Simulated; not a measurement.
# Band structure of MoBr₂

A single layer of MoBr₂ with a hexagonal cell, 3.5 Å from its lowest to its highest nuclei; a = 3.298 Å in the plane. These bands were taken from a PBEsol calculation by the program (a plane-wave cutoff of 420 eV and 12 × 12 × 1 k-points). Dots are the computed points. Zero is the Fermi level.

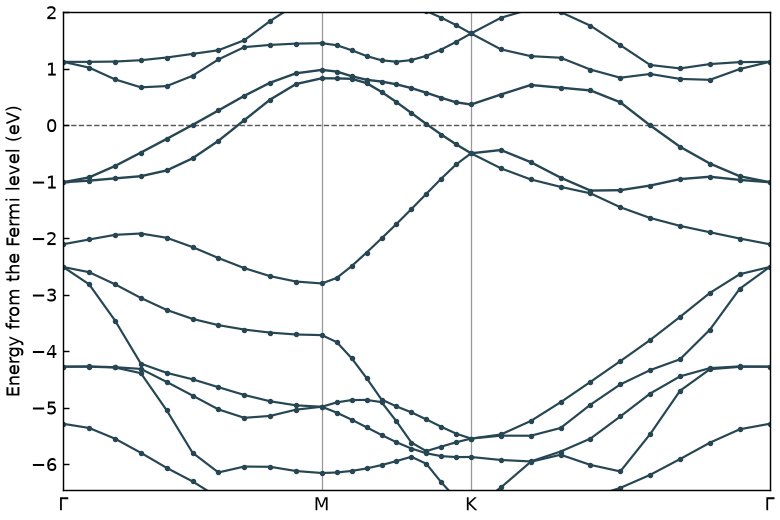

Two bands cross the Fermi level on these lines, so there is no gap. The lowest of them runs from −1.16 eV between K and Γ (about 40 % of the way from K) to 0.83 eV at M. Another, higher up, runs from −1.01 eV at Γ to 0.98 eV at M. Spin–orbit coupling isn't included.

The run (SCF and bands, PBEsol, MoBr2, 3 atoms, k-mesh 12×12×1, cutoff 420 eV) took 7.6 s on 4 threads of Arm Neoverse V1, shared host.
